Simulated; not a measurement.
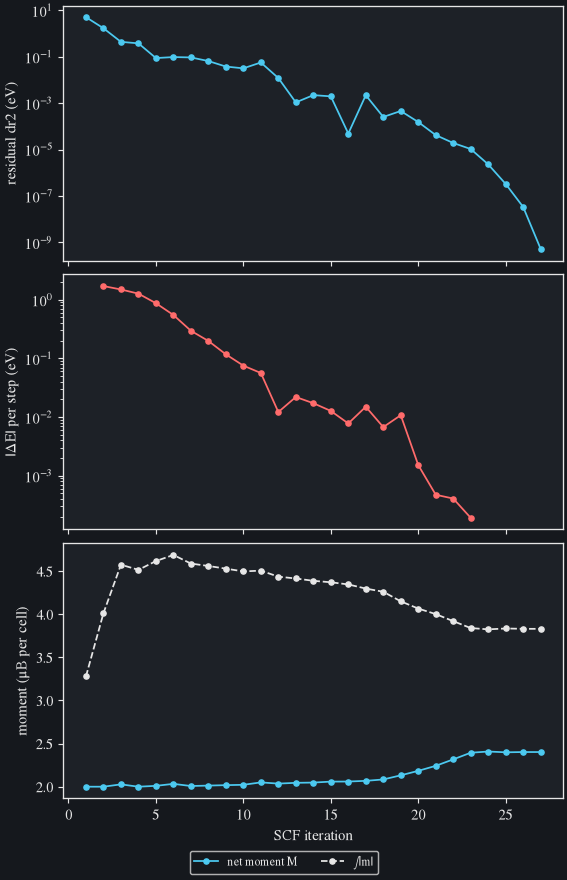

The plot shows the SCF iterations of a calculation: density residual dr2, step-to-step change of the Harris–Foulkes energy, magnetic moments. Energy differences below 3 × 10⁻⁶ eV aren't drawn. dr2 is the charge part; the magnetisation has a residual of its own.

CaCrO₃ (5 atoms in the cell), run with an electronic-structure code.

```
crystal:
  lattice:
    - [3.7802595851, 0.0, 0.0]
    - [0.0, 3.7802595851, 0.0]
    - [0.0, 0.0, 3.7802595851]
  atoms:
    - { symbol: Ca, position: [0.5, 0.5, 0.5] }
    - { symbol: Cr, position: [0.0, 0.0, 0.0], spin: 1.7 }
    - { symbol: O, position: [0.5, 0.0, 0.0] }
    - { symbol: O, position: [0.0, 0.5, 0.0] }
    - { symbol: O, position: [0.0, 0.0, 0.5] }
basis:
  ecutwfc: 420
kpoints:
  mp_grid: { grid: [10, 10, 10] }
hamiltonian:
  xc: pbe
  hubbard: { sites: [{ species: Cr, l: d, u_eff: 20.0 }] }
scf:
  occupations: { method: gaussian, width: 0.1 }
  max_iter: 80
output:
  forces: true
  eigenvalues: true
  stress: true
magnetization:
  spin_polarized: true
```

Launched with:
```bash
dft run input.yaml --threads 1 --pin off --max-ram 2048MiB --backend cpu --events-out ev --progress --plain --runs-dir out
```

How did this run end?

It converged, after 27 iterations. The residual falls unevenly and jumps up by a factor of two or more twice on the way down, most sharply at step 17 (by a factor of about 40). The program keeps the magnetisation out of the quasi-Newton mixer until iteration 15 and then restarts the mixer with it.

Read the residual at the first and at the last step drawn.

It starts near 5 and ends near 5 × 10⁻¹⁰ eV.

How do the moments develop?

The net moment goes from 2.0 to 2.4 μB per cell. ∫|m| ends at 3.8 μB.

Is anything amiss with this input?

The input holds a fault (an enormous or negative U). The SCF closed all the same, which doesn't make the results meaningful for the real system.

Cost: the run behind this (5 atoms in its input) took 30 s (wall time) on one thread of AMD EPYC 7R43 (Zen 3), with a peak memory of 0.53 GiB. The host was shared, and the program was a development build.
